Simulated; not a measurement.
Single-point calculation, with input and output: Cs3Ga8HSe2

The run: single-point calculation of Cs3Ga8HSe2 (C2/m, 14 atoms in the cell). Method and program: DFT with PBE, PAW plane waves, no spin polarisation.

The structure is a generated one, with these elements put on the sites of a known structure type; it need not be a known phase. Figures and captions count atoms from 1; the log counts them from 0 in places.

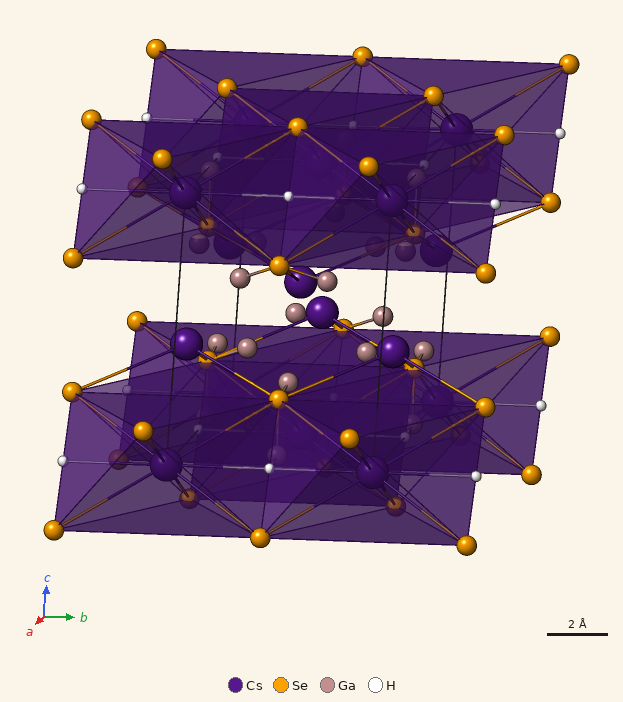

**Figure 1.** The input geometry (polyhedral view of the cell 2 times as large as that of the calculation, set on its symmetry axes, seen slightly off an axis; polyhedra are completed across the faces of the cell).

## The input
```yaml
crystal:
  lattice:
    - [5.984729, 3.509046, 0.0]
    - [5.984729, -3.509046, 0.0]
    - [3.539365, 0.0, -8.577799]
  atoms:
    - { symbol: Cs, position: [0.0, 0.0, 0.0] }
    - { symbol: Cs, position: [0.19761, 0.19761, 0.39276] }
    - { symbol: Cs, position: [0.80239, 0.80239, 0.60724] }
    - { symbol: Se, position: [0.42702, 0.42702, 0.76505] }
    - { symbol: Se, position: [0.57298, 0.57298, 0.23495] }
    - { symbol: Ga, position: [0.6974, 0.2754, 0.3094] }
    - { symbol: Ga, position: [0.7246, 0.3026, 0.6906] }
    - { symbol: Ga, position: [0.3026, 0.7246, 0.6906] }
    - { symbol: Ga, position: [0.2754, 0.6974, 0.3094] }
    - { symbol: Ga, position: [0.3906, 0.3906, 0.9793] }
    - { symbol: Ga, position: [0.6094, 0.6094, 0.0207] }
    - { symbol: Ga, position: [0.2881, 0.2881, 0.738] }
    - { symbol: Ga, position: [0.7119, 0.7119, 0.262] }
    - { symbol: H, position: [0.5, 0.5, 0.0] }
  symmetry: { tolerance: 0.0003 }
kpoints:
  mp_grid: { grid: [5, 5, 4], shift: [0, 0, 0] }
  band_path:
    path:
      - [0.0, 0.0, 0.0]
      - [0.35057951, -0.35057951, 0.0]
      - [-0.35057951, -0.64942049, 0.0]
      - [-0.5, -0.5, 0.0]
      - [0.0, 0.0, 0.0]
      - [-0.5, -0.5, -0.5]
      - [-0.30109409, -0.69890591, -0.5]
      - [0.30109409, -0.30109409, -0.5]
      - [0.0, 0.0, -0.5]
      - [0.0, 0.0, 0.0]
      - [0.0, -0.5, -0.5]
    npoints: 7
magnetization:
  spin_polarized: false
scf:
  occupations: { method: fermi_dirac }
  lower_state_search: "off"
  max_iter: 200
hamiltonian:
  pseudopotentials: { kind: paw }
  xc: pbe
basis:
  ecutwfc: 420
  fft_grid_basis: typed
output:
  forces: true
  stress: true
  eigenvalues: true
  populations: true
  elf: true
  write_potential: true
  volumetric_format: npy
  dos:
    e_range: [-12, 8]
    de: 0.05
    projected: { site_lists: { Cs: [Cs], Ga: [Ga], H: [H], Se: [Se] } }
  write_density: true
checkpoint:
  read: saved_state
```

Launch command:
```bash
dft run input.yaml --threads 1 --pin off --max-ram 2560MiB --backend cpu --events-out ev --progress --plain --runs-dir out
```

## Log
```
Warning: checkpoint.read: basis.xc_grid differs: saved 1, current 2 (points along each axis for each point of the dense box; where the key is left out runs that use forces, runs that use the stress, dielectric runs by a finite field, finite-displacement phonons, runs of phonons.displacement_patterns under a GGA or a meta-GGA, phonons by method: dfpt, dielectric runs by the response, runs on support functions, runs on PAW files under a meta-GGA or a hybrid on one, runs at kind: all_electron or under a hybrid on a GGA, runs under a text's formulas of a gradient, and runs on PAW files that evaluate rPW86 or Becke's exchange or LYP's correlation can take a finer level, which can go by the root key accuracy; a number is taken as typed: the saved number, typed, holds this deck to the state's level, where the deck is accepted there); the SCF iterates at this deck's level from the saved density; a trajectory continued from that state goes on on another energy surface; basis.xc_grid: 1, typed and accepted, keeps it on the saved one
Engine: dft, aarch64-unknown-linux-gnu
Pseudopotentials: kind: paw
Pseudopotential: Cs, paw, valence charge 9, recommended cutoff 420 eV (normal), Cs.paw
Pseudopotential: Se, paw, valence charge 16, recommended cutoff 420 eV (normal), Se.paw
Pseudopotential: Ga, paw, valence charge 13, recommended cutoff 420 eV (normal), Ga.paw
Pseudopotential: H, paw, valence charge 1, recommended cutoff 420 eV (normal), H.paw
Functional definition: PBE
  parameter kappa = 0.804
  parameter beta = 0.06672455060314922
  exchange = pbe_x(kappa = kappa, mu = beta*pi^2/3)
  correlation = pbe_c(beta = beta)
Crystal: 14 atoms, lattice volume = 360.279 Å³
Basis set: ecut = 420 eV, 7019 PW (Γ), exchange–correlation on 96×96×128 points (8 copies of the dense FFT grid, shifted against one another)
Bands: 99, of which v1, the nominal top of the filled ones, is band 82 counted from 1 (81 counted from 0)
Symmetry: 4 space group operations
Space group: C2/m (ITA 12), of the structure as read, at distance tolerance 2.1e-3 Å
k-points: 33 of 100
Non-local potential: Cs, projectors of the file, l = 0: 3, l = 1: 2, l = 2: 2, l = 3: 2
Non-local potential: Se, projectors of the file, l = 0: 2, l = 1: 2, l = 2: 3, l = 3: 1
Non-local potential: Ga, projectors of the file, l = 0: 2, l = 1: 2, l = 2: 3, l = 3: 1
Non-local potential: H, projectors of the file, l = 0: 2, l = 1: 1
PAW form: soft (Blöchl's): semilocal exchange-correlation on the pseudo side does not see the compensation charge
PAW one-centre angular grid: Cs, 194 points (default); XC on 64 Gauss nodes
PAW one-centre angular grid: Se, 590 points (default); XC on 64 Gauss nodes
PAW one-centre angular grid: Ga, 590 points (default); XC on 64 Gauss nodes
PAW one-centre angular grid: H, 110 points (default); XC on 64 Gauss nodes
Initial density: read from a saved state, or passed on in memory by an earlier SCF of this step, an earlier step, the calling program or the single point that the run made first
Initial wavefunctions: pseudopotential atomic-orbital guess
Functional: x = pbe(κ = 0.804, μ = 0.2195149727645171), c = pbe(β = 0.06672455060314922)
iter 1 solved again at ethr=5.75e-6 eV; its pass at ethr=3.10e-3 eV (dr2=9.42e-3 eV) is discarded
SCF iter   1: F=—  HF=-58189.014545 eV  |F-HF|=—  |Δ(HF+E_count)|=         —  Δρ=1.11e-3  dr2=9.27e-3  ethr=5.75e-6  ⟨swp⟩=2.5  Hψ=23636  notcnv=0
preconditioner: auto → LDOS  [metal: Δε(μ)=0.037 eV  Ē_g=15.240 eV  σ=0.100 eV  W_gap=0.09  n_scr=94 (ndim 8)  ℏωp=23.5 eV  f_vac=0.034  D(μ)=7.04/eV (n_scr^D=34)  β→1.0]
SCF iter   2: F=—  HF=-58189.017709 eV  |F-HF|=—  |Δ(HF+E_count)|=   3.16e-3  Δρ=6.11e-4  dr2=1.95e-3  ethr=5.65e-6  ⟨swp⟩=2.0  Hψ=5511  notcnv=0
SCF iter   3: F=—  HF=-58189.017356 eV  |F-HF|=—  |Δ(HF+E_count)|=   3.52e-4  Δρ=2.88e-4  dr2=4.33e-4  ethr=1.19e-6  ⟨swp⟩=2.0  Hψ=5573  notcnv=0
SCF iter   4: F=—  HF=-58189.017266 eV  |F-HF|=—  |Δ(HF+E_count)|=   9.02e-5  Δρ=1.34e-4  dr2=1.25e-4  ethr=2.64e-7  ⟨swp⟩=2.0  Hψ=5495  notcnv=0
SCF iter   5: F=—  HF=-58189.017243 eV  |F-HF|=—  |Δ(HF+E_count)|=   2.32e-5  Δρ=3.24e-5  dr2=9.54e-6  ethr=7.60e-8  ⟨swp⟩=2.2  Hψ=5546  notcnv=0
SCF iter   6: F=—  HF=-58189.017141 eV  |F-HF|=—  |Δ(HF+E_count)|=   1.03e-4  Δρ=1.03e-5  dr2=5.84e-7  ethr=5.82e-9  ⟨swp⟩=2.0  Hψ=4186  notcnv=0
SCF iter   7: F=-58189.017141 eV  HF=-58189.017141 eV  |F-HF|=2.27e-8  |Δ(HF+E_count)|=   3.09e-7  Δρ=3.03e-6  dr2=5.55e-8  ethr=6.10e-11  ⟨swp⟩=13.6  Hψ=31592  notcnv=0
SCF 1 converged in 7 iterations: F = -58189.017141 eV  dr2 = 5.55e-8
  Residual-converged pass: ⟨swp⟩=1.0  Hψ=3399  notcnv=0  max |occ|·‖R‖ = 7.1e-9 eV (tolerance 1.0e-8 eV)  dr2=5.55e-8  dr2_onsite=2.91e-9  max |Δocc| = 2.6e-11
  greatest PAW one-centre occupation: 1.000 electrons in one spin orbital (limit 2), on the Se atom at site 4 (counted from 0), in its partial waves of l = 2
```

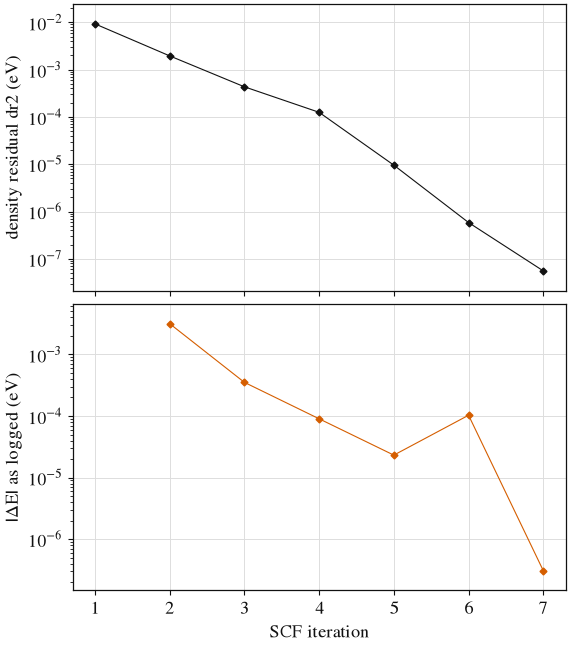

**Figure 2.** Convergence of the self-consistent field: density residual dr2 and size of the energy change against the SCF iteration. The residual falls at every step.

```
NSCF: frozen V_eff on 71 k-points
SCF converged after 7 iterations
Free energy (F): -58189.017141 eV
Harris-Foulkes:  -58189.017141 eV  (|F-HF|=2.27e-8)
Internal energy: -58188.791060 eV  (E = F + TS)
E sigma→0 (E₀):  -58188.904100 eV
Entropy (-TS):   -0.226081 eV (-16.149 meV/atom)
Fermi energy:    7.730175 eV
--- Per-component energies (eV) ---
  E_band       = -1580.127342
  E_kinetic    = 1684.372840
  E_local      = -29999.263371  (includes V_loc(G=0)·N_el)
  E_nonlocal   = 2264.221078
  E_hartree    = 14182.196741
  E_xc         = -1339.452789
  E_vxc        = -1108.013797  (∫ρ·V_xc dr)
  E_paw        = -34862.020271  (= ΣΔE_a)
  E_vpaw       = -2785.841632  (= ΣTr[D̂ρ^β])
  E_aug_tail   = -0.003569  (compensation charges beyond the density's cutoff)
  E_ewald      = -10118.841720
  E_smearing   = -0.226081  (= −TS)
  E_closure    = -0.000000  (closes the sum)
  Σ components = -58189.017141   (vs F -58189.017141, Δ=0.00e0)
--- Forces (eV/Å), atoms counted from 1 ---
  atom   1  Cs     0.00000000     0.00000000     0.00000000
  atom   2  Cs     0.04584016     0.00000000     0.15122831
  atom   3  Cs    -0.04584016     0.00000000    -0.15122831
  atom   4  Se     1.38387923     0.00000000    -2.84383252
  atom   5  Se    -1.38387923     0.00000000     2.84383252
  atom   6  Ga    -8.76951176    16.72237506    -7.69700809
  atom   7  Ga     8.76951176    16.72237506     7.69700809
  atom   8  Ga     8.76951176   -16.72237506     7.69700809
  atom   9  Ga    -8.76951176   -16.72237506    -7.69700809
  atom  10  Ga    -2.65603178     0.00000000   -14.89697923
  atom  11  Ga     2.65603178     0.00000000    14.89697923
  atom  12  Ga   -21.59389203     0.00000000     3.57545384
  atom  13  Ga    21.59389203     0.00000000    -3.57545384
  atom  14  H      0.00000000     0.00000000     0.00000000
  max |Σ_I F_I| component: 0.00e0 eV/Å
--- Stress (GPa, compression-positive) ---
       57.281855       0.000000       1.229190
        0.000000      48.773915       0.000000
        1.229190       0.000000      35.893689
  P = ⅓ Tr σ = 47.3165 GPa (473.165 kbar)
--- Band table (eV; the first three rows and the last of 33) ---
  k-point 0: bands = ["-43.8071", "-43.8071", "-43.8070", "-43.8070", "-43.7378", "-43.7378", "-43.6850", "-43.6850", "-43.6813", "-43.6813", "-14.0791", "-14.0299", "-14.0148", "-13.3610", "-13.3462", "-9.2112", "-9.2002", "-9.1373", "-9.1365", "-9.0688", "-9.0393", "-8.8015", "-8.4370", "-8.4058", "-8.4048", "-8.3952", "-8.3682", "-8.3539", "-8.3503", "-8.3490", "-8.3490", "-8.3199", "-8.2100", "-8.1845", "-8.1794", "-8.1695", "-8.1555", "-8.1314", "-8.0493", "-8.0297", "-8.0112", "-8.0045", "-7.9979", "-7.9963", "-7.9674", "-7.8952", "-7.8866", "-7.8837", "-7.8799", "-7.8638", "-7.8609", "-7.8570", "-7.8474", "-7.0778", "-6.9722", "-3.1025", "-1.9366", "-1.8391", "-1.6502", "-1.5807", "-1.3579", "-1.2278", "-1.1839", "-1.1686", "-1.0854", "-1.0734", "-0.9822", "-0.7539", "-0.6830", "-0.6500", "0.9021", "3.5564", "4.7995", "5.2372", "5.2865", "5.6927", "5.7319", "5.9767", "6.5288", "6.6404", "7.2058", "7.5574", "7.8243", "8.3020", "8.7326", "9.5415", "9.7742", "9.8013", "10.3963", "10.5655", "10.8874", "10.9729", "11.3148", "11.4882", "11.5559", "11.7813", "11.9969", "12.0731", "12.3027"]
  k-point 1: bands = ["-43.8071", "-43.8071", "-43.8070", "-43.8070", "-43.7378", "-43.7378", "-43.6851", "-43.6850", "-43.6813", "-43.6813", "-14.0769", "-14.0325", "-14.0142", "-13.3592", "-13.3485", "-9.2111", "-9.2003", "-9.1373", "-9.1365", "-9.0673", "-9.0412", "-8.8011", "-8.4374", "-8.4057", "-8.4050", "-8.3962", "-8.3678", "-8.3542", "-8.3506", "-8.3487", "-8.3477", "-8.3188", "-8.2109", "-8.1837", "-8.1800", "-8.1695", "-8.1557", "-8.1310", "-8.0493", "-8.0294", "-8.0112", "-8.0040", "-7.9989", "-7.9963", "-7.9674", "-7.8948", "-7.8877", "-7.8824", "-7.8803", "-7.8632", "-7.8609", "-7.8571", "-7.8478", "-7.0642", "-6.9881", "-3.0643", "-1.8971", "-1.8028", "-1.6498", "-1.6482", "-1.3524", "-1.2812", "-1.2424", "-1.2144", "-1.0429", "-0.9617", "-0.9441", "-0.8889", "-0.7213", "-0.6831", "1.0675", "3.6907", "4.5748", "5.1440", "5.2128", "5.6075", "5.8723", "6.0223", "6.4792", "6.7227", "7.4141", "7.5670", "7.8385", "8.2346", "8.5393", "9.5989", "9.7323", "9.7678", "10.5123", "10.6406", "11.0663", "11.1942", "11.2094", "11.3473", "11.7523", "11.8809", "11.9469", "12.2894", "12.4082"]
  k-point 2: bands = ["-43.8071", "-43.8071", "-43.8070", "-43.8070", "-43.7378", "-43.7378", "-43.6850", "-43.6850", "-43.6813", "-43.6813", "-14.0744", "-14.0351", "-14.0136", "-13.3557", "-13.3526", "-9.2110", "-9.2005", "-9.1372", "-9.1366", "-9.0655", "-9.0433", "-8.8006", "-8.4377", "-8.4055", "-8.4052", "-8.3971", "-8.3675", "-8.3545", "-8.3508", "-8.3485", "-8.3467", "-8.3177", "-8.2117", "-8.1825", "-8.1809", "-8.1695", "-8.1558", "-8.1305", "-8.0492", "-8.0291", "-8.0112", "-8.0029", "-8.0004", "-7.9963", "-7.9675", "-7.8942", "-7.8885", "-7.8815", "-7.8807", "-7.8625", "-7.8611", "-7.8572", "-7.8483", "-7.0378", "-7.0168", "-3.0239", "-1.7912", "-1.7845", "-1.7131", "-1.6723", "-1.4483", "-1.3119", "-1.2672", "-1.1517", "-1.0793", "-1.0353", "-0.8390", "-0.8079", "-0.7927", "-0.7762", "1.2131", "3.9843", "4.2085", "5.0494", "5.1541", "5.5578", "6.0107", "6.0856", "6.3362", "6.9437", "7.1352", "7.7105", "8.0763", "8.2758", "8.4656", "9.5910", "9.6534", "9.8035", "10.0988", "10.7075", "11.2427", "11.3916", "11.5532", "11.5952", "11.6504", "11.9109", "12.1441", "12.2475", "12.3461"]
  k-point 32: bands = ["-43.8071", "-43.8071", "-43.8070", "-43.8070", "-43.7378", "-43.7378", "-43.6850", "-43.6850", "-43.6813", "-43.6813", "-14.0453", "-14.0383", "-14.0303", "-13.3574", "-13.3571", "-9.2107", "-9.2011", "-9.1361", "-9.1358", "-9.0657", "-9.0418", "-8.8001", "-8.4380", "-8.4034", "-8.4031", "-8.3973", "-8.3689", "-8.3553", "-8.3497", "-8.3481", "-8.3464", "-8.3185", "-8.2133", "-8.1872", "-8.1866", "-8.1704", "-8.1570", "-8.1309", "-8.0510", "-8.0276", "-8.0079", "-8.0045", "-8.0001", "-7.9956", "-7.9683", "-7.8948", "-7.8907", "-7.8819", "-7.8809", "-7.8634", "-7.8615", "-7.8583", "-7.8489", "-7.0373", "-7.0268", "-3.0877", "-2.0988", "-1.9331", "-1.9167", "-1.6441", "-1.6136", "-1.2070", "-1.0510", "-1.0229", "-0.8676", "-0.8643", "-0.8016", "-0.7740", "-0.7149", "-0.6831", "1.2175", "4.4713", "4.7332", "5.2242", "5.3032", "5.5872", "5.8107", "6.0615", "6.3782", "7.0259", "7.0594", "7.7055", "7.8274", "7.8621", "8.3459", "8.7693", "8.9941", "9.0748", "9.3627", "9.9032", "10.1774", "10.4957", "11.0054", "11.0665", "11.3874", "11.8920", "12.0450", "12.5613", "12.7428"]
--- Löwdin populations: 14 sites ---
  site symbol       q [e]
     0     Cs      8.0867
     1     Cs      8.1103
     2     Cs      8.1103
     3     Se     15.5210
     4     Se     15.5210
     5     Ga     13.3909
     6     Ga     13.3909
     7     Ga     13.3909
     8     Ga     13.3909
     9     Ga     13.2276
    10     Ga     13.2276
    11     Ga     13.2889
    12     Ga     13.2889
    13      H      1.0743
  spilling = 0.005975 (of n_electrons = 164.000000)
```

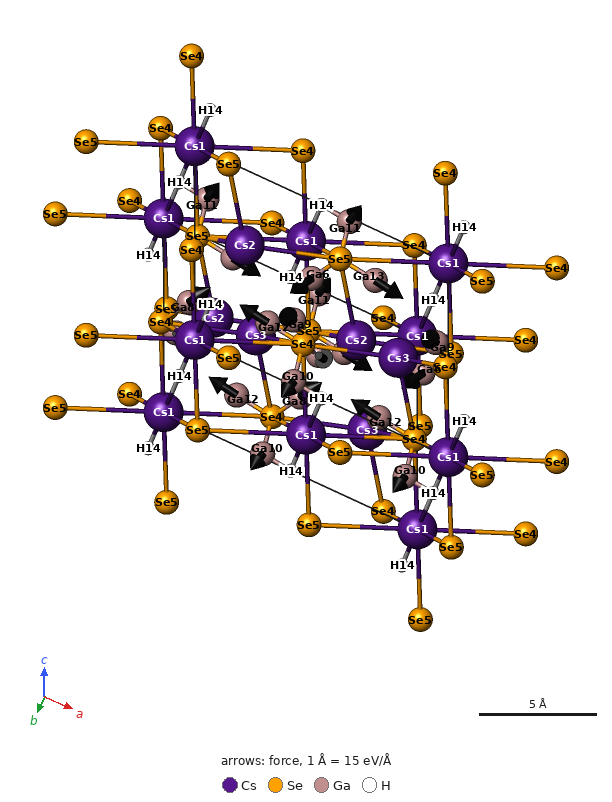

**Figure 3.** Forces on the atoms as black arrows (ball-and-stick view of the cell 2 times as large as that of the calculation, set on its symmetry axes, seen at an oblique angle; bonded neighbours outside the cell are drawn too; atoms are numbered from 1 in the order of the input); the smallest are left out. The largest act on Ga12, Ga13 (21.89 eV/Å); Ga6, Ga7, Ga8, Ga9 (20.39 eV/Å); Ga10, Ga11 (15.13 eV/Å). The geometry is not a stationary point of this energy.

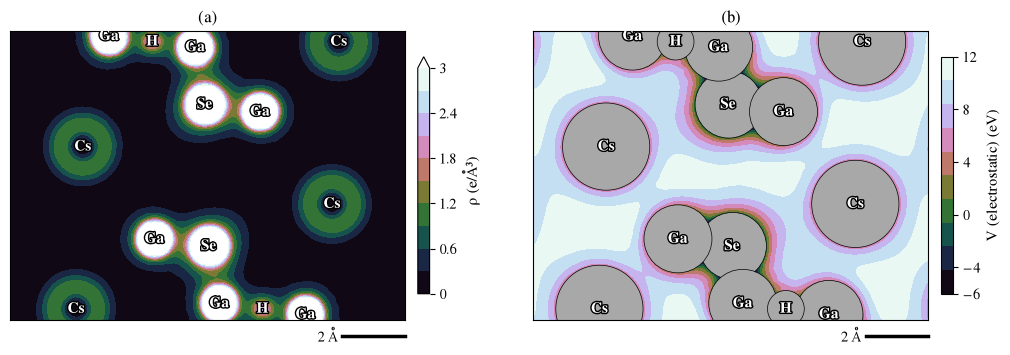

**Figure 4.** (a) valence pseudo-density; (b) electrostatic potential (local pseudopotential plus Hartree) felt by an electron on the (010) plane of the conventional cell. Grey discs, where drawn, cover atomic cores. Atoms in the plane: Cs, Se, Ga and H. Ga–H (1.39 Å): ρ is about 1.3 e/Å³ halfway, with its minimum of 0.99 e/Å³ about 0.9 Å from Ga. Ga–Se (1.77 Å): ρ is about 1.4 e/Å³ halfway. Cs–Se (4.16 Å): the density is about 0.06 e/Å³ at the midpoint. Ga–Se (1.87 Å): the density is about 1.2 e/Å³ at the midpoint. Away from the nuclei the density in this plane falls to 0.01 e/Å³ at its lowest. Outside the cores the potential energy rises away from the atoms and is highest about 2.1 Å from the nearest atoms; outside the discs it spans about 16 eV, and its zero is arbitrary. Core electrons are frozen (PAW), so the fields are smoothed inside the atomic spheres.

## Summary

- outcome: converged
- space group (tolerance 0.01 Å): C2/m (12)
- electrons treated: 164
- free energy: −58189.0171 eV
- Fermi energy: 7.730 eV
- pressure: 47.32 GPa
- largest force (length of the vector): 21.888 eV/Å
- hardware: 1 thread of Arm Neoverse V2, 24 GiB of memory available, shared host
- wall time: 2.9 min
- peak memory: 1.7 GiB

The cell is under a pressure of 47 GPa at this level, so it is not at its equilibrium volume.
